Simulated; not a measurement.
Band-structure calculation of Zn₃Cd₂O₅

Zn₃Cd₂O₅ (10 atoms in the cell), computed with DFT PBE, scalar-relativistic, plane waves, PAW, no spin polarisation.

The structure was made by a generator, so it may or may not be a known phase. Figures and captions count atoms from 1; the log counts them from 0 in places.

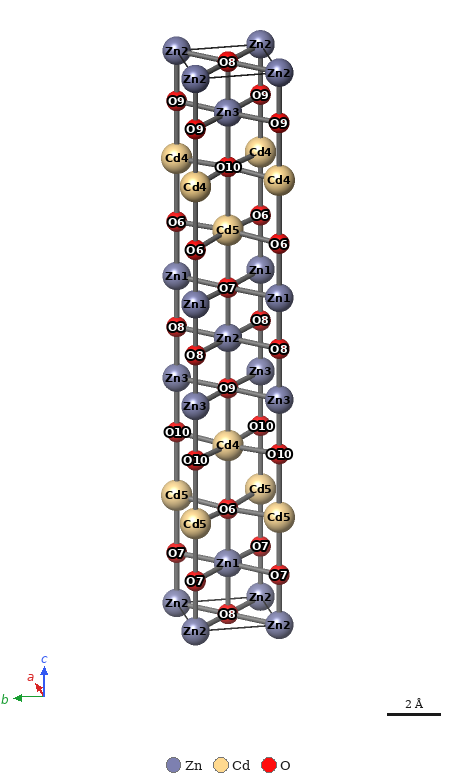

Fig. 1: The input geometry (ball-and-stick view of the cell 2 times as large as that of the calculation, set on its symmetry axes, seen at an oblique angle; atoms are numbered from 1 in the order of the input). An atom can appear more than once, as a periodic image.

### Summary

| quantity | value |
| --- | --- |
| outcome | converged |
| space group (tolerance 0.01 Å) | I4/mmm (139) |
| electrons treated | 106 |
| free energy | −29302.0451 eV |
| Fermi energy | 10.613 eV |
| gap on the k-point mesh | none (metallic) |
| pressure | 0.01 GPa |
| largest force (length of the vector) | 0.005 eV/Å |
| hardware | 4 threads of Intel Xeon @ 2.50GHz (Skylake/Cascade Lake), 189 GiB of memory available, shared host |
| wall time | 5 min (CPU time 20 min) |
| peak memory | 3.5 GiB |

### Input file
```yaml
crystal:
  lattice:
    - [-1.6225643995, 1.6225643995, 11.0857247089]
    - [1.6225643995, -1.6225643995, 11.0857247089]
    - [1.6225643995, 1.6225643995, -11.0857247089]
  atoms:
    - { symbol: Zn, position: [0.5920837159, 0.5920837159, 0.0] }
    - { symbol: Zn, position: [0.0, 0.0, 0.0] }
    - { symbol: Zn, position: [0.4079162841, 0.4079162841, 0.0] }
    - { symbol: Cd, position: [0.8050365787, 0.8050365787, 0.0] }
    - { symbol: Cd, position: [0.1949634213, 0.1949634213, 0.0] }
    - { symbol: O, position: [0.6905017448, 0.6905017448, 0.0] }
    - { symbol: O, position: [0.0909450648, 0.0909450648, 0.0] }
    - { symbol: O, position: [0.5, 0.5, 0.0] }
    - { symbol: O, position: [0.9090549352, 0.9090549352, 0.0] }
    - { symbol: O, position: [0.3094982552, 0.3094982552, 0.0] }
basis:
  ecutwfc: 420
kpoints:
  mp_grid: { grid: [16, 16, 16] }
  band_path:
    path:
      - [[0.0, 0.0, 0.0], [0.0, 0.0, 0.5], [0.25, 0.25, 0.25], [0.0, 0.5, 0.0], [0.0, 0.0, 0.0], [0.5, 0.5, -0.5], [0.25535569, 0.74464431, -0.25535569]]
      - [[-0.25535569, 0.25535569, 0.25535569], [0.0, 0.0, 0.0]]
      - [[0.0, 0.0, 0.5], [-0.01071139, 0.01071139, 0.5]]
      - [[0.5, 0.5, -0.01071139], [0.5, 0.5, -0.5]]
    npoints: 14
hamiltonian:
  xc: pbe
scf:
  occupations: { method: gaussian, width: 0.1 }
  n_extra_bands: 25
output:
  forces: true
  stress: true
  eigenvalues: true
  populations: true
  dos: { projected: true, de: 0.02, nscf_kmesh: { grid: [20, 20, 20] } }
  bader: true
  write_density: true
  write_potential: true
  elf: true
  volumetric_format: npy
```

Command:
```bash
dft run input.yaml --threads 4 --pin off --max-ram 8192MiB --backend cpu --events-out ev --progress --plain --runs-dir out
```

### Log
```
basis.fft_grid_basis auto: the FFT boxes are laid along the combinations [[1, -1, 0], [0, 1, 0], [1, 0, 1]] of the cell's own vectors, 4.589, 11.321 and 3.245 Å long. The dense box has 32×80×24 points. Along the cell's own vectors, as sized, it would have 80×80×80, 8.33 times as many. Of the 16 symmetry operations that the crystal satisfies within crystal.symmetry.tolerance (time reversal apart; of a slab, those that keep its plane) the dense box along the cell's own vectors carries 16, and the one as laid loses 14 of those. basis.fft_grid_basis: typed keeps the cell's own vectors: state it where this run's energies or levels are differenced outside the engine with another run's, or held beside a run that keeps those vectors. Those combinations have planes normal to reciprocal vector 3, as the cell's own vectors have. Each planar average written beside output.write_density, output.write_potential has a row for each plane of the box: 24. The volumetric files lie along those combinations, not along the cell's own vectors: a cube or XSF file states them, and fields.json those of NumPy files.
scf.n_extra_bands = 25 over 53 filled bands (N_el = 106.0): the run solves 78 bands
Engine: dft, x86_64-unknown-linux-gnu
Pseudopotentials: kind: paw
Pseudopotential: Zn, paw, valence charge 12, recommended cutoff 420 eV (normal), Zn.paw
Pseudopotential: Cd, paw, valence charge 20, recommended cutoff 420 eV (normal), Cd.paw
Pseudopotential: O, paw, valence charge 6, recommended cutoff 420 eV (normal), O.paw
Functional definition: PBE
  parameter kappa = 0.804
  parameter beta = 0.06672455060314922
  exchange = pbe_x(kappa = kappa, mu = beta*pi^2/3)
  correlation = pbe_c(beta = beta)
Crystal: 10 atoms, lattice volume = 116.742 Å³
Basis set: ecut = 420 eV, 2305 PW (Γ), FFT grids on a1−a2, a2, a1+a3, exchange–correlation on 64×160×48 points (8 copies of the dense FFT grid, shifted against one another)
Bands: 78, of which v1, the nominal top of the filled ones, is band 53 counted from 1 (52 counted from 0)
Symmetry: 16 space group operations
Space group: I4/mmm (ITA 139), of the structure as read, at distance tolerance 4.9e-5 Å
k-points: 349 of 4096
Non-local potential: Zn, projectors of the file, l = 0: 2, l = 1: 2, l = 2: 3, l = 3: 1
Non-local potential: Cd, projectors of the file, l = 0: 3, l = 1: 2, l = 2: 2, l = 3: 1
Non-local potential: O, projectors of the file, l = 0: 2, l = 1: 2, l = 2: 1
PAW form: soft (Blöchl's): semilocal exchange-correlation on the pseudo side does not see the compensation charge
PAW one-centre angular grid: Zn, 590 points (default); XC on 64 Gauss nodes
PAW one-centre angular grid: Cd, 590 points (default); XC on 64 Gauss nodes
PAW one-centre angular grid: O, 110 points (default); XC on 64 Gauss nodes
Initial density: superposition of atomic densities (neutral atoms: chi_scale 0, normalization atom), corrected by the library's trained network
Initial wavefunctions: pseudopotential atomic-orbital guess
Functional: x = pbe(κ = 0.804, μ = 0.2195149727645171), c = pbe(β = 0.06672455060314922)
SCF iter   1: F=—  HF=-29302.052381 eV  |F-HF|=—  |Δ(HF+E_count)|=         —  Δρ=2.71e-3  dr2=5.10e-2  ethr=1.77e-3  ⟨swp⟩=5.1  Hψ=97323  notcnv=0  defer=3528
preconditioner: auto → Resta (q_TF=auto, 2.685 Å⁻¹)  ε∞=4.7  [insulator: Δε(μ)=0.120 eV  Ē_g=16.876 eV  σ=0.100 eV  W_gap=0.56  n_scr=32 (ndim 8)  ℏωp=32.6 eV  f_vac=0.000  D(μ)=0.24/eV (n_scr^D=2)  ε∞_Penn≈4.7]
SCF iter   2: F=—  HF=-29302.049083 eV  |F-HF|=—  |Δ(HF+E_count)|=   3.30e-3  Δρ=1.79e-3  dr2=2.39e-2  ethr=4.82e-5  ⟨swp⟩=1.0  Hψ=31410  notcnv=0  defer=4026
SCF iter   3: F=—  HF=-29302.045601 eV  |F-HF|=—  |Δ(HF+E_count)|=   3.48e-3  Δρ=9.05e-4  dr2=1.99e-3  ethr=2.26e-5  ⟨swp⟩=2.3  Hψ=27349  notcnv=0  defer=4026
SCF iter   4: F=—  HF=-29302.045014 eV  |F-HF|=—  |Δ(HF+E_count)|=   5.87e-4  Δρ=4.89e-4  dr2=3.88e-4  ethr=1.88e-6  ⟨swp⟩=2.0  Hψ=30855  notcnv=0  defer=4026
SCF iter   5: F=—  HF=-29302.044903 eV  |F-HF|=—  |Δ(HF+E_count)|=   1.11e-4  Δρ=1.51e-4  dr2=3.23e-5  ethr=3.66e-7  ⟨swp⟩=2.0  Hψ=30873  notcnv=0  defer=4026
SCF iter   6: F=—  HF=-29302.045110 eV  |F-HF|=—  |Δ(HF+E_count)|=   2.08e-4  Δρ=3.78e-5  dr2=1.55e-6  ethr=3.05e-8  ⟨swp⟩=2.1  Hψ=35431  notcnv=0  defer=4117
SCF iter   7: F=—  HF=-29302.045111 eV  |F-HF|=—  |Δ(HF+E_count)|=   3.67e-7  Δρ=1.88e-5  dr2=2.32e-7  ethr=1.46e-9  ⟨swp⟩=2.0  Hψ=35205  notcnv=0  defer=4121
SCF iter   8: F=-29302.045111 eV  HF=-29302.045111 eV  |F-HF|=5.63e-8  |Δ(HF+E_count)|=   1.09e-7  Δρ=7.67e-6  dr2=4.45e-8  ethr=9.43e-11  ⟨swp⟩=16.4  Hψ=218025  notcnv=0
SCF 1 converged in 8 iterations: F = -29302.045111 eV  dr2 = 4.45e-8
  Residual-converged pass: ⟨swp⟩=1.0  Hψ=28619  notcnv=0  max |occ|·‖R‖ = 7.0e-9 eV (tolerance 1.0e-8 eV)  dr2=4.45e-8  dr2_onsite=4.79e-8  max |Δocc| = 1.3e-11
  greatest PAW one-centre occupation: 1.000 electrons in one spin orbital (limit 2), on the Cd atom at site 4 (counted from 0), in its partial waves of l = 1
```

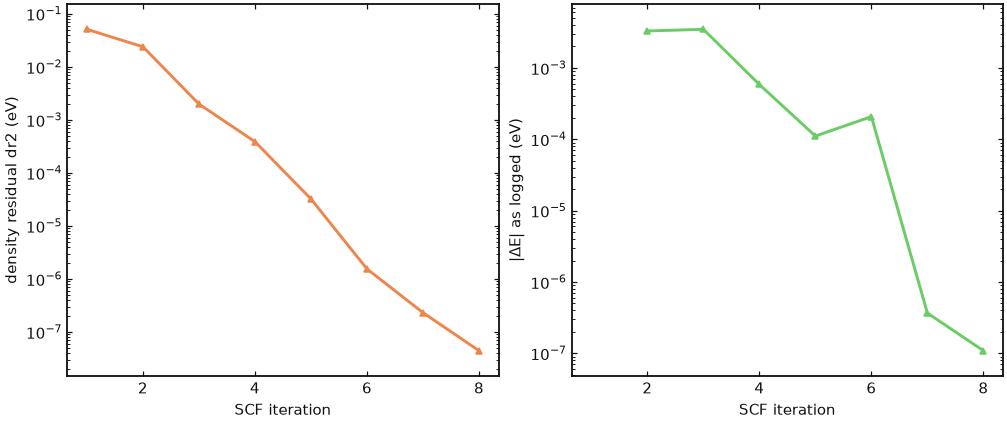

Fig. 2: Convergence of the self-consistent field: density residual dr2 and size of the energy change against the SCF iteration. The residual falls at every step.

```
NSCF: frozen V_eff on 130 k-points
NSCF: frozen V_eff on 641 k-points
SCF converged after 8 iterations
Free energy (F): -29302.045111 eV
Harris-Foulkes:  -29302.045111 eV  (|F-HF|=5.63e-8)
Internal energy: -29302.044396 eV  (E = F + TS)
E sigma→0 (E₀):  -29302.044754 eV
Entropy (-TS):   -0.000714 eV (-0.071 meV/atom)
Fermi energy:    10.613301 eV
--- Per-component energies (eV) ---
  E_band       = -558.515474
  E_kinetic    = 2273.385767
  E_local      = -11973.033393  (includes V_loc(G=0)·N_el)
  E_nonlocal   = 2174.356734
  E_hartree    = 5258.265625
  E_xc         = -1128.477435
  E_vxc        = -1063.358900  (∫ρ·V_xc dr)
  E_paw        = -14461.948234  (= ΣΔE_a)
  E_vpaw       = -2486.401399  (= ΣTr[D̂ρ^β])
  E_aug_tail   = 0.010716  (compensation charges beyond the density's cutoff)
  E_ewald      = -11444.604177
  E_smearing   = -0.000714  (= −TS)
  E_closure    = 0.000000  (closes the sum)
  Σ components = -29302.045111   (vs F -29302.045111, Δ=0.00e0)
--- Forces (eV/Å), atoms counted from 1 ---
  atom   1  Zn    -0.00000000     0.00000000    -0.00470522
  atom   2  Zn     0.00000000    -0.00000000    -0.00000000
  atom   3  Zn     0.00000000    -0.00000000     0.00470522
  atom   4  Cd     0.00000000     0.00000000     0.00070440
  atom   5  Cd     0.00000000     0.00000000    -0.00070440
  atom   6  O      0.00000000     0.00000000     0.00318024
  atom   7  O     -0.00000000     0.00000000     0.00506654
  atom   8  O     -0.00000000     0.00000000    -0.00000000
  atom   9  O      0.00000000    -0.00000000    -0.00506654
  atom  10  O      0.00000000     0.00000000    -0.00318024
  max |Σ_I F_I| component: 3.47e-18 eV/Å
--- Stress (GPa, compression-positive) ---
       -0.009721       0.000000       0.000000
        0.000000      -0.009721       0.000000
        0.000000      -0.000000       0.048935
  P = ⅓ Tr σ = 0.0098 GPa (0.098 kbar)
--- Band table (eV; the first three rows and the last of 349) ---
  k-point 0: bands = ["-90.2180", "-90.2175", "-51.3450", "-51.3376", "-51.3036", "-51.3036", "-51.3009", "-51.3009", "-7.3320", "-7.0387", "-6.9269", "-6.4469", "-6.0382", "3.0635", "3.2624", "3.4795", "3.5593", "3.6440", "3.6440", "3.8929", "3.9281", "3.9281", "3.9963", "4.7433", "5.0036", "5.3501", "5.4114", "5.4811", "5.5883", "5.5883", "5.6027", "5.6027", "5.7140", "5.7373", "5.7801", "5.9975", "5.9975", "6.0762", "6.7701", "6.7974", "7.7167", "7.8573", "8.0454", "8.0454", "8.1167", "8.1167", "8.6575", "8.6575", "8.8926", "9.1266", "9.1266", "9.5623", "9.5623", "10.3370", "13.5924", "13.6506", "14.7728", "15.2138", "18.8324", "21.0329", "21.0451", "21.7278", "23.0048", "23.1673", "23.4517", "23.4842", "23.7712", "23.7712", "24.0445", "24.0445", "24.1337", "24.1337", "24.6175", "24.6175", "26.6223", "27.6216", "27.6216", "27.7498"]
  k-point 1: bands = ["-90.2180", "-90.2174", "-51.3448", "-51.3377", "-51.3040", "-51.3039", "-51.3014", "-51.3013", "-7.2912", "-7.0060", "-6.8937", "-6.4281", "-6.0341", "3.0793", "3.2744", "3.4609", "3.4746", "3.6278", "3.6861", "3.7252", "3.9019", "3.9041", "3.9231", "4.7411", "5.0585", "5.3399", "5.4007", "5.4402", "5.5507", "5.5716", "5.5847", "5.6009", "5.6581", "5.6638", "5.8007", "5.9777", "6.0007", "6.0425", "6.7435", "6.7808", "7.5279", "7.5949", "8.0165", "8.0719", "8.2277", "8.2899", "8.6338", "8.6924", "8.8762", "9.0919", "9.4412", "9.5050", "9.5387", "10.9805", "13.7465", "13.7723", "14.9446", "15.3739", "18.8267", "20.8252", "20.9061", "21.2572", "22.1956", "22.7067", "22.7619", "22.8499", "23.6066", "23.7309", "24.4752", "24.5279", "24.5410", "24.6265", "25.1356", "25.4913", "25.7667", "26.8429", "27.1196", "27.2568"]
  k-point 2: bands = ["-90.2178", "-90.2174", "-51.3442", "-51.3379", "-51.3053", "-51.3047", "-51.3029", "-51.3024", "-7.1779", "-6.9181", "-6.8015", "-6.3775", "-6.0257", "3.1299", "3.3128", "3.3619", "3.3670", "3.4532", "3.4936", "3.5823", "3.7931", "3.8822", "3.9097", "4.7337", "5.0686", "5.3105", "5.3498", "5.3749", "5.3825", "5.5069", "5.5452", "5.5524", "5.5852", "5.5948", "5.8449", "5.9744", "6.0074", "6.0102", "6.7194", "6.8480", "7.2988", "7.3319", "7.9199", "7.9337", "8.2435", "8.5205", "8.5603", "8.6908", "8.8780", "8.9881", "9.4661", "9.9457", "10.0208", "12.0116", "14.1417", "14.1848", "15.4569", "15.8341", "18.8010", "20.4533", "20.4876", "20.4955", "21.2922", "21.6377", "21.8076", "22.0903", "22.9630", "23.2675", "24.4047", "24.6289", "24.6427", "25.3043", "25.3789", "25.8138", "25.8904", "26.4510", "26.8093", "27.4412"]
  k-point 348: bands = ["-90.2180", "-90.2175", "-51.3450", "-51.3376", "-51.3036", "-51.3036", "-51.3009", "-51.3009", "-7.2477", "-7.2100", "-6.8267", "-6.4562", "-6.0417", "3.0635", "3.2624", "3.4428", "3.5264", "3.6443", "3.6443", "3.8929", "3.9277", "3.9277", "3.9963", "4.6562", "5.3497", "5.4118", "5.4267", "5.5749", "5.5749", "5.6108", "5.6108", "5.7141", "5.7234", "5.7371", "5.7800", "5.8527", "6.0086", "6.0086", "6.0762", "7.3232", "7.6025", "7.8849", "7.8849", "8.1530", "8.2480", "8.3848", "8.3848", "8.5416", "8.5416", "9.1253", "9.1253", "9.5660", "9.5660", "11.3733", "12.0847", "14.1458", "14.9846", "15.4948", "18.9572", "20.7868", "21.0137", "21.6449", "21.8937", "22.4598", "23.8142", "23.8142", "23.8597", "23.8597", "24.0783", "24.0783", "24.3227", "25.1878", "25.1878", "25.4063", "26.3803", "26.3858", "26.3858", "27.5072"]
--- Löwdin populations: 10 sites ---
  site symbol       q [e]
     0     Zn     10.6356
     1     Zn     10.6193
     2     Zn     10.6356
     3     Cd     18.6317
     4     Cd     18.6317
     5      O      7.1757
     6      O      7.2076
     7      O      7.2237
     8      O      7.2076
     9      O      7.1757
  spilling = 0.008073 (of n_electrons = 106.000000)
--- Bader charges: 10 sites ---
  site symbol  charge [e]  shift [e]
     0     Zn      1.2375     0.0026
     1     Zn      1.2485     0.0046
     2     Zn      1.2375     0.0026
     3     Cd      1.1860     0.0026
     4     Cd      1.1860     0.0026
     5      O     -1.1846     0.0014
     6      O     -1.2370     0.0018
     7      O     -1.2523     0.0039
     8      O     -1.2370     0.0018
     9      O     -1.1846     0.0014
  estimated error of the sums over rays = 3.7e-4 e
```

### File bader_charges.tsv
```
# site	symbol	x_ang	y_ang	z_ang	partial_charge_e	electrons	volume_ang3	relative_density_drop	shared_charge_e	partial_wave_shift_e
# quadrature_error_electrons = 3.7e-4
0	Zn	0.0000	0.0000	13.1274	1.23750	28.76250	9.94	-	1.23750	0.00263
1	Zn	0.0000	0.0000	0.0000	1.24855	28.75145	9.54	-	1.24855	0.00461
2	Zn	0.0000	0.0000	9.0441	1.23751	28.76249	9.94	-	1.23751	0.00263
3	Cd	0.0000	0.0000	17.8488	1.18598	46.81402	13.95	-	1.18598	0.00260
4	Cd	0.0000	0.0000	4.3226	1.18598	46.81402	13.95	-	1.18598	0.00260
5	O	0.0000	0.0000	15.3094	-1.18462	9.18462	11.70	-	-1.18462	0.00142
6	O	0.0000	0.0000	2.0164	-1.23698	9.23698	12.10	-	-1.23698	0.00182
7	O	0.0000	0.0000	11.0857	-1.25232	9.25232	11.84	-	-1.25232	0.00389
8	O	0.0000	0.0000	20.1551	-1.23699	9.23699	12.10	-	-1.23699	0.00182
9	O	0.0000	0.0000	6.8620	-1.18462	9.18462	11.70	-	-1.18462	0.00142
```

### File populations.tsv
```
# site	symbol	l	j	q
# orbitals = lowdin
# n_electrons = 106.000000
# spilling = 0.008073
0	Zn	0_4S	-	0.650055
0	Zn	2_3D	-	9.985514
1	Zn	0_4S	-	0.640077
1	Zn	2_3D	-	9.979222
2	Zn	0_4S	-	0.650055
2	Zn	2_3D	-	9.985514
3	Cd	0_4S	-	1.997357
3	Cd	0_5S	-	0.653507
3	Cd	1_4P	-	5.998567
3	Cd	2_4D	-	9.982293
4	Cd	0_4S	-	1.997357
4	Cd	0_5S	-	0.653507
4	Cd	1_4P	-	5.998567
4	Cd	2_4D	-	9.982293
5	O	0_2S	-	1.912781
5	O	1_2P	-	5.262956
6	O	0_2S	-	1.909044
6	O	1_2P	-	5.298560
7	O	0_2S	-	1.902965
7	O	1_2P	-	5.320763
8	O	0_2S	-	1.909044
8	O	1_2P	-	5.298560
9	O	0_2S	-	1.912781
9	O	1_2P	-	5.262956
```

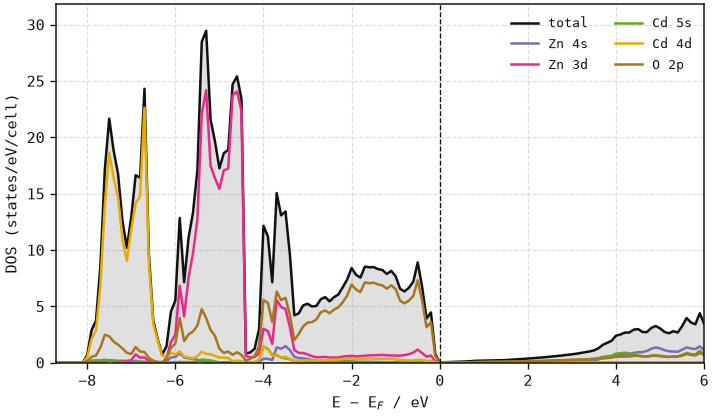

Fig. 3: Density of states (projected on Löwdin-orthogonalised atomic shells), with energies from the Fermi level. There are states at the Fermi level: a metal at this level of theory.

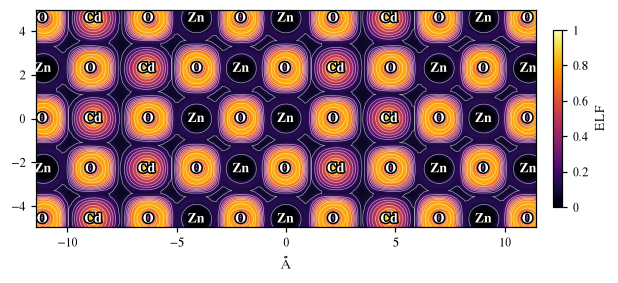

Fig. 4: Electron localisation function on the (11̄0) plane of the conventional cell. The section cuts through Zn, Cd and O sites. Zn–O (2.02 Å): the ELF is about 0.25 at the midpoint (a polar contact without a shared pair, in a metal). Cd–O (2.30 Å): the ELF peaks at about 0.80 in the valence shell of O, 0.6 Å from its nucleus, and drops to about 0.10 between the two atoms (a polar contact without a shared pair, in a metal). Zn–O (2.18 Å): the ELF is about 0.20 at the midpoint; no shared pair; the contact is polar. Zn–O (2.29 Å): the ELF peaks at about 0.85 in the valence shell of O, 0.6 Å from its nucleus, and drops to about 0.10 between the two atoms; no shared pair; the contact is polar. Cd–O (2.54 Å): the ELF is about 0.10 at the midpoint; a polar contact without a shared pair, in a metal. The strong features right at Cd lie inside the PAW spheres (semicore, d or f shells) and say nothing about bonding. Core electrons are frozen (PAW), so the fields are smoothed inside the atomic spheres.

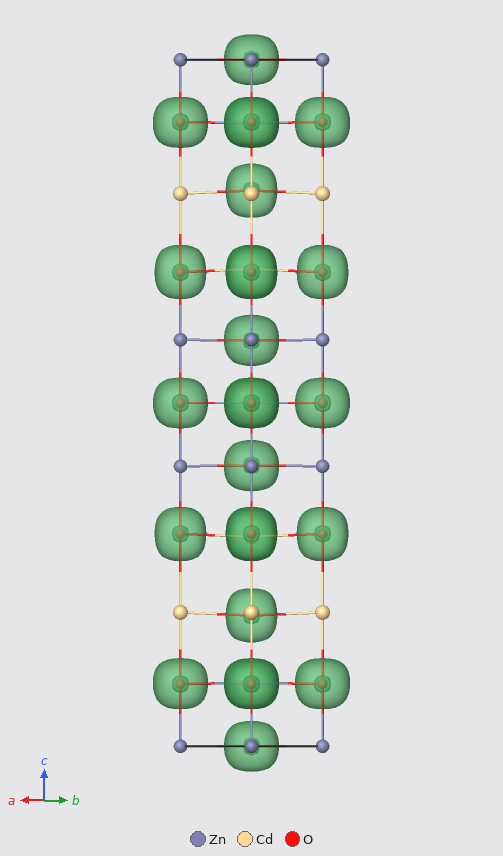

Fig. 5: Isosurface of the electron localisation function at 0.6 (green), seen along [110]. Only the valence region is drawn (cores and ρ < 0.01 e/Å³ removed). Sticks mark near contacts. The outline is the cell set on symmetry axes. Profiles from the grid: Zn–O (2.02 Å): the ELF is about 0.25 at the midpoint; no shared pair; the contact is polar. Cd–O (2.30 Å): the ELF peaks at about 0.80 in the valence shell of O, 0.6 Å from its nucleus, and drops to about 0.10 between the two atoms (no shared pair; the contact is polar).
